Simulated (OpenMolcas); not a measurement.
# A workflow on C3H5Cl (2-chloropropene)

Aim: a series of 14 runs (HF/ANO-RCC-VDZP, CASSCF(6,6)/ANO-RCC-VDZP, CASPT2(6,6)/ANO-RCC-VDZP) of C3H5Cl. The setting varied is the number of roots. 

The calculation is run with OpenMolcas 26.06.

1 further run of the same task is left out (set aside as unsound or not needed).

## (1) The structure to begin with

C3H5Cl: 9 atoms, total charge 0, spin state singlet. SMILES: `C=C(C)Cl`. The coordinates come from a PBE0-D4/def2-TZVP relaxation.

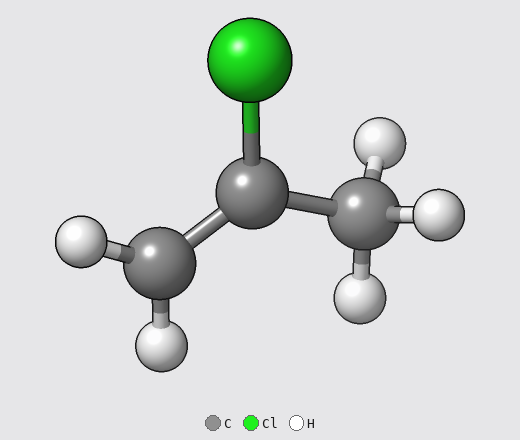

The structure, seen from a chosen angle (carbon grey, chlorine green, hydrogen white).

## (2) The energy at HF/ANO-RCC-VDZP (DKH2, RICD fitting) (run 1)

input.xyz reads:

```xyz
9

C     -0.231310     1.302260    -0.474160
C     -0.190530    -0.019610    -0.427330
C      0.323140    -0.847030     0.695450
Cl    -0.777200    -0.951810    -1.773520
H     -0.621600     1.834610    -1.330690
H      0.135450     1.878140     0.367040
H     -0.459760    -1.507750     1.076110
H      1.148070    -1.480680     0.360190
H      0.673750    -0.208140     1.506920
```

step1.input reads:

```
* C3H5Cl Hartree-Fock
&GATEWAY
Coord = input.xyz
Basis = ANO-RCC-VDZP
Group = NoSym
RICD
&SEWARD
&SCF
PrOrbitals = 1 1
```

Run with:

```bash
$ export MOLCAS_MEM=1860
$ pymolcas step1.input > step1.log
```

The log of the run:

```text
--- Start Module: gateway ---
[...]
--- Stop Module: gateway /rc=_RC_ALL_IS_WELL_ ---
--- Start Module: seward ---
[...]
      Basis functions           85
--- Stop Module: seward /rc=_RC_ALL_IS_WELL_ ---
[...]
--- Start Module: scf ---
[...]
       Convergence after  11 Iterations
[...]
::    Total SCF energy                               -577.5057855548
[...]
      Total spin, S                                     0.0000000000
[...]
      Total electronic charge=   40.000000
      Total            charge=   -0.000000
[...]
      Dipole Moment (debye):
      Origin of the operator (angstrom)=   -0.3615   -0.3623   -0.8222
                   X=  6.9490E-01               Y=  6.9755E-01               Z=  1.5803E+00           Total=  1.8619E+00
      Quadrupole Moment (debye*angstrom):
[...]
--- Stop Module: scf /rc=_RC_ALL_IS_WELL_ ---
[...]
```

It took 5.7 s on 1 thread of Arm Neoverse V1, shared host; peak memory 0.083 GiB.

## (3) The vertical excitations at CASSCF(6,6)/ANO-RCC-VDZP (DKH2, RICD fitting, 3 states averaged) (run 2)

input.xyz is that of step 2.

step2.input reads:

```
&gateway
  coord = input.xyz
  basis = ANO-RCC-VDZP
  group = NoSym
  ricd

&seward

&rasscf
  fileorb = $CurrDir/step1.ScfOrb
  spin = 1
  nactel = 6 0 0
  inactive = 17
  ras2 = 6
  ciroot = 3 3 1
  orblisting = Nothing
  orbappear = Compact
```

Run with:

```bash
$ export MOLCAS_MEM=1860
$ pymolcas step2.input > step2.log
```

The log of the run:

```text
--- Start Module: gateway ---
[...]
--- Stop Module: gateway /rc=_RC_ALL_IS_WELL_ ---
--- Start Module: seward ---
[...]
      Basis functions           85
--- Stop Module: seward /rc=_RC_ALL_IS_WELL_ ---
[...]
--- Start Module: rasscf ---
[...]
      Number of active orbitals                  6
[...]
      Spin quantum number                      0.0
[...]
      Active orbitals                            6
[...]
      Number of CSFs                           175
[...]
      Number of root(s) required                 3
[...]
      Convergence after 57 iterations
[...]
      printout of CI-coefficients larger than  0.05 for root  1
      energy=    -577.542127
      conf/sym  111111     Coeff  Weight
             1  222000  -0.96596 0.93309
             4  22u00d   0.12551 0.01575
            16  220002   0.15997 0.02559
            28  u2d002  -0.09006 0.00811
            31  202020   0.09118 0.00831
[...]
      Natural orbitals and occupation numbers for root  1
      sym 1:   1.995888   1.975887   1.922747   0.000072   0.024690   0.080716
      Natural orbitals and occupation numbers for root  2
      sym 1:   1.971568   1.968938   1.005913   0.996379   0.033279   0.023923
      Natural orbitals and occupation numbers for root  3
      sym 1:   1.950428   1.973682   1.010258   0.006802   1.004241   0.054590
      ************************************************************************************************************************
      *                                                    Final results                                                     *
[...]
::    RASSCF root number  1 Total energy:   -577.54212702
::    RASSCF root number  2 Total energy:   -577.27786472
::    RASSCF root number  3 Total energy:   -577.26767580
[...]
      Total electronic charge=   40.000000
      Total            charge=   -0.000000
[...]
      Dipole Moment (debye):
      Origin of the operator (angstrom)=   -0.3615   -0.3623   -0.8222
                   X=  1.4836E+00               Y=  2.1950E+00               Z=  3.3970E+00           Total=  4.3080E+00
      Quadrupole Moment (debye*angstrom):
[...]
--- Stop Module: rasscf /rc=_RC_ALL_IS_WELL_ ---
[...]
```

Wall time 18 s (1 thread of Arm Neoverse V1, shared host); peak memory 0.083 GiB.

The roots found:

```csv
excited state,energy (eV)
1,7.191
2,7.468
```

Run 3 isn't shown in full; the table further down has it.

## (4) The triplet: the energy at CASPT2(6,6)/ANO-RCC-VDZP (DKH2, RICD fitting, ipea shift 0.25 Eh, pt2 variant SS) (run 4)

step4.input reads:

```
&GATEWAY
  COORD
  9
  angstrom
  C       -0.231310       1.302260      -0.474160
  C       -0.190530      -0.019610      -0.427330
  C        0.323140      -0.847030       0.695450
  Cl      -0.777200      -0.951810      -1.773520
  H       -0.621600       1.834610      -1.330690
  H        0.135450       1.878140       0.367040
  H       -0.459760      -1.507750       1.076110
  H        1.148070      -1.480680       0.360190
  H        0.673750      -0.208140       1.506920
  BASIS=ANO-RCC-VDZP
  GROUP=NoSym
  RICD

&SEWARD

&RASSCF
  FILEORB=$CurrDir/step2.RasOrb
  SPIN=3
  NACTEL=6 0 0
  INACTIVE=17
  RAS2=6
  ORBLISTING=Nothing
  ORBAPPEAR=Compact

&CASPT2
  IMAGINARY=0.2

&RASSI
  NROFJOBIPHS=1 all
  IPHNAMES
  JOBMIX
  EJOB
```

Run with:

```bash
$ export MOLCAS_MEM=1860
$ pymolcas step4.input > step4.log
```

The log of the run:

```text
--- Start Module: gateway ---
[...]
--- Stop Module: gateway /rc=_RC_ALL_IS_WELL_ ---
[...]
      Basis functions           85
[...]
      Number of active orbitals                  6
[...]
      Spin quantum number                      1.0
[...]
      Active orbitals                            6
[...]
      Number of CSFs                           189
[...]
      Number of root(s) required                 1
[...]
 ###    WARNING: Large orbital rotation.                                     ###
 ###############################################################################
      Molecular orbital  21 of symmetry 1 MO space 2  weight is    0.195615
[...]
      Convergence after 35 iterations
[...]
      printout of CI-coefficients larger than  0.05 for root  1
      energy=    -577.406452
      conf/sym  111111     Coeff  Weight
             3  22u00u   0.98640 0.97298
            51  uu20du   0.05197 0.00270
            78  20u02u   0.09637 0.00929
      Natural orbitals and occupation numbers for root  1
      sym 1:   1.984509   1.967321   1.003562   0.013003   0.032350   0.999255
      ************************************************************************************************************************
      *                                                    Final results                                                     *
[...]
::    RASSCF root number  1 Total energy:   -577.40645167
[...]
      Total electronic charge=   40.000000
      Total            charge=   -0.000000
[...]
      Dipole Moment (debye):
      Origin of the operator (angstrom)=   -0.3615   -0.3623   -0.8222
                   X=  5.8369E-01               Y=  7.2020E-01               Z=  1.3327E+00           Total=  1.6234E+00
      Quadrupole Moment (debye*angstrom):
[...]
--- Start Module: caspt2 ---
[...]
      E2 (Variational):          -0.5015091213
      Total energy:            -577.9079607937
[...]
      Reference weight:           0.84755
[...]
::    CASPT2 Root  1     Total energy:   -577.90796079
[...]
--- Stop Module: caspt2 /rc=_RC_ALL_IS_WELL_ ---
[...]
--- Start Module: rassi ---
[...]
 ###    WARNING: EJOB used when HEFF is available, possible                  ###
 ###    extra interaction between states is ignored!                         ###
 ###############################################################################
[...]
::    RASSI State    1     Total energy:    -577.90796079367954
[...]
  SPIN-FREE ENERGIES:
  (Shifted by EMIN (a.u.) =       -577.9079607937)
 SF State       Relative EMIN(au)   Rel lowest level(eV)    D:o, cm**(-1)
     1             0.0000000000        0.0000000000              0.0000
[...]
--- Stop Module: rassi /rc=_RC_ALL_IS_WELL_ ---
[...]
```

Wall time 13 s (1 thread of Arm Neoverse V1, shared host); peak memory 0.083 GiB.

Runs 5 to 13 aren't shown in full; the table further down has their settings and results.

## (5) The triplet: the energy at CASPT2(6,6)/ANO-RCC-VDZP (DKH2, RICD fitting, ipea shift 0.25 Eh, pt2 variant SS) (run 14)

step14.input reads:

```
>>> EXPORT MOLCAS_PRINT=2

&GATEWAY
 Coord
 9
 angstrom
 C       -0.231310       1.302260      -0.474160
 C       -0.190530      -0.019610      -0.427330
 C        0.323140      -0.847030       0.695450
 Cl      -0.777200      -0.951810      -1.773520
 H       -0.621600       1.834610      -1.330690
 H        0.135450       1.878140       0.367040
 H       -0.459760      -1.507750       1.076110
 H        1.148070      -1.480680       0.360190
 H        0.673750      -0.208140       1.506920
 Basis=ANO-RCC-VDZP
 Group=NoSym
 RICD

&SEWARD

&RASSCF
 FileOrb=$CurrDir/step2.RasOrb
 Spin=3
 Nactel=6 0 0
 Inactive=17
 Ras2=6
 OrbListing=Nothing
 OrbAppear=Compact

&CASPT2
 Imaginary=0.2

&RASSI
 NrOfJobIphs=1 all
 IphNames
 JOBMIX
 EJob
```

Run with:

```bash
$ export MOLCAS_MEM=1860
$ pymolcas step14.input > step14.log
```

The log of the run:

```text
--- Start Module: gateway ---
[...]
--- Stop Module: gateway /rc=_RC_ALL_IS_WELL_ ---
[...]
      Basis functions           85
[...]
      Number of active orbitals                  6
[...]
      Spin quantum number                      1.0
[...]
      Active orbitals                            6
[...]
      Number of CSFs                           189
[...]
      Number of root(s) required                 1
[...]
 ###    WARNING: Large orbital rotation.                                     ###
 ###############################################################################
      Molecular orbital  21 of symmetry 1 MO space 2  weight is    0.195615
[...]
      Convergence after 35 iterations
[...]
      printout of CI-coefficients larger than  0.05 for root  1
      energy=    -577.406452
      conf/sym  111111     Coeff  Weight
             3  22u00u   0.98640 0.97298
            51  uu20du   0.05197 0.00270
            78  20u02u   0.09637 0.00929
      Natural orbitals and occupation numbers for root  1
      sym 1:   1.984509   1.967321   1.003562   0.013003   0.032350   0.999255
      ************************************************************************************************************************
      *                                                    Final results                                                     *
[...]
::    RASSCF root number  1 Total energy:   -577.40645167
[...]
      Total electronic charge=   40.000000
      Total            charge=   -0.000000
[...]
      Dipole Moment (debye):
      Origin of the operator (angstrom)=   -0.3615   -0.3623   -0.8222
                   X=  5.8369E-01               Y=  7.2020E-01               Z=  1.3327E+00           Total=  1.6234E+00
      Quadrupole Moment (debye*angstrom):
[...]
--- Start Module: caspt2 ---
[...]
      E2 (Variational):          -0.5015091213
      Total energy:            -577.9079607937
[...]
      Reference weight:           0.84755
[...]
::    CASPT2 Root  1     Total energy:   -577.90796079
[...]
--- Stop Module: caspt2 /rc=_RC_ALL_IS_WELL_ ---
[...]
--- Start Module: rassi ---
[...]
 ###    WARNING: EJOB used when HEFF is available, possible                  ###
 ###    extra interaction between states is ignored!                         ###
 ###############################################################################
[...]
::    RASSI State    1     Total energy:    -577.90796079367954
[...]
  SPIN-FREE ENERGIES:
  (Shifted by EMIN (a.u.) =       -577.9079607937)
 SF State       Relative EMIN(au)   Rel lowest level(eV)    D:o, cm**(-1)
     1             0.0000000000        0.0000000000              0.0000
[...]
--- Stop Module: rassi /rc=_RC_ALL_IS_WELL_ ---
[...]
```

Run time: 14 s. Hardware: 1 thread of Arm Neoverse V1, shared host; peak memory 0.083 GiB.

## (6) All runs side by side

```
run                                                                                                 level  number of roots     task  partner  energy (Eh)  dipole moment (D) of the reference  wall time
  1                                                                  HF/ANO-RCC-VDZP (DKH2, RICD fitting)                –   energy     base  -577.505786                                1.86      5.7 s
  2                                      CASSCF(6,6)/ANO-RCC-VDZP (DKH2, RICD fitting, 3 states averaged)                3  excited     base  -577.542127                                2.14       18 s
  3                     CASPT2(6,6)/ANO-RCC-VDZP (DKH2, RICD fitting, ipea shift 0.25 Eh, pt2 variant SS)                1   energy     base  -578.073589                                1.77       16 s
  4                     CASPT2(6,6)/ANO-RCC-VDZP (DKH2, RICD fitting, ipea shift 0.25 Eh, pt2 variant SS)                1   energy  triplet            –                                   –       13 s
  5  CASPT2(6,6)/ANO-RCC-VDZP (DKH2, RICD fitting, ipea shift 0.25 Eh, pt2 variant MS, 2 states averaged)                2  excited     base  -578.073413                                2.32       14 s
  6                     CASPT2(6,6)/ANO-RCC-VDZP (DKH2, RICD fitting, ipea shift 0.25 Eh, pt2 variant SS)                1   energy  triplet            –                                   –       14 s
  7  CASPT2(6,6)/ANO-RCC-VDZP (DKH2, RICD fitting, ipea shift 0.25 Eh, pt2 variant MS, 3 states averaged)                3  excited     base  -578.074402                                2.14       11 s
  8                     CASPT2(6,6)/ANO-RCC-VDZP (DKH2, RICD fitting, ipea shift 0.25 Eh, pt2 variant SS)                1   energy  triplet            –                                   –       13 s
  9  CASPT2(6,6)/ANO-RCC-VDZP (DKH2, RICD fitting, ipea shift 0.25 Eh, pt2 variant MS, 4 states averaged)                4  excited     base  -578.074865                                2.07       15 s
 10                     CASPT2(6,6)/ANO-RCC-VDZP (DKH2, RICD fitting, ipea shift 0.25 Eh, pt2 variant SS)                1   energy  triplet            –                                   –       14 s
 11  CASPT2(6,6)/ANO-RCC-VDZP (DKH2, RICD fitting, ipea shift 0.25 Eh, pt2 variant MS, 6 states averaged)                6  excited     base  -578.074901                                2.13       21 s
 12                     CASPT2(6,6)/ANO-RCC-VDZP (DKH2, RICD fitting, ipea shift 0.25 Eh, pt2 variant SS)                1   energy  triplet            –                                   –       14 s
 13  CASPT2(6,6)/ANO-RCC-VDZP (DKH2, RICD fitting, ipea shift 0.25 Eh, pt2 variant MS, 8 states averaged)                8  excited     base  -578.074434                                1.99       27 s
 14                     CASPT2(6,6)/ANO-RCC-VDZP (DKH2, RICD fitting, ipea shift 0.25 Eh, pt2 variant SS)                1   energy  triplet            –                                   –       14 s
```

## (7) What came out

| quantity | value |
| --- | --- |
| run 13, CASPT2(6,6)/ANO-RCC-VDZP: energy of the lowest of 8 roots | -578.07443 Eh |
| run 13, CASPT2(6,6)/ANO-RCC-VDZP: dipole moment (CASSCF density) | 1.99 D |
| run 13, CASPT2(6,6)/ANO-RCC-VDZP: lowest excitation energy within this active space | 6.95 eV |

All runs together took 3.5 min, the longest 27 s. 6 of the 14 runs ended normally but are set aside, since settings or state are in doubt.
